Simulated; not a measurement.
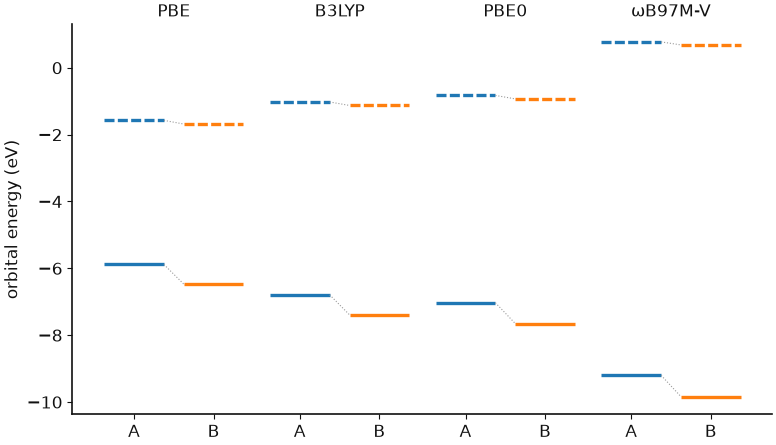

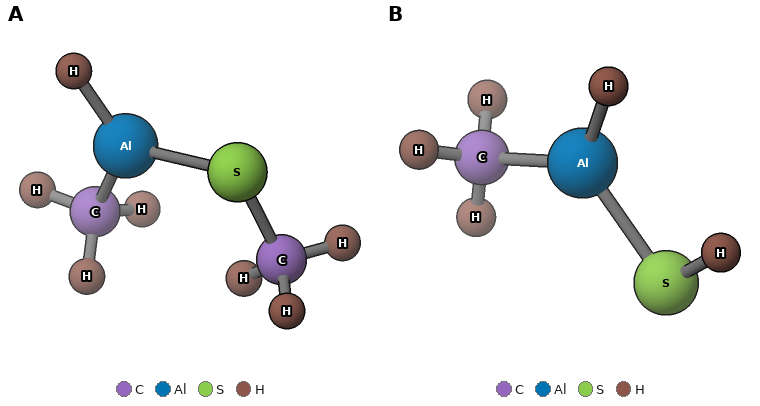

One change: A, C₂H₇AlS (SMILES [CH3][AlH][S]C), becomes B, CH₅AlS (SMILES [CH3][AlH][SH]). CH₃ on S is replaced by H. HOMO (solid) and LUMO (dashed) computed in def2-TZVPP at PBE0-D4/def2-TZVP geometries, both minima by their frequencies, gas phase. Empty levels above zero depend strongly on the basis.

What does the change do to HOMO and LUMO?

Answer. PBE: the HOMO falls by 0.59 eV, the LUMO falls by 0.11 eV, and the separation goes from 4.31 to 4.79 eV. B3LYP: the HOMO falls by 0.60 eV, the LUMO falls by 0.10 eV, and the separation goes from 5.77 to 6.26 eV. PBE0: the HOMO falls by 0.62 eV, the LUMO falls by 0.10 eV, and the separation goes from 6.20 to 6.72 eV. ωB97M-V: the HOMO falls by 0.64 eV, the LUMO falls by 0.09 eV, and the separation goes from 9.97 to 10.52 eV.

Do the functionals agree on the effect?

Answer. They agree on the direction for both levels; the HOMO shift lies between −0.64 and −0.59 eV and the LUMO shift between −0.11 and −0.09 eV, while the separations themselves differ by up to 5.7 eV between functionals.

Note: one conformer of each flexible molecule.
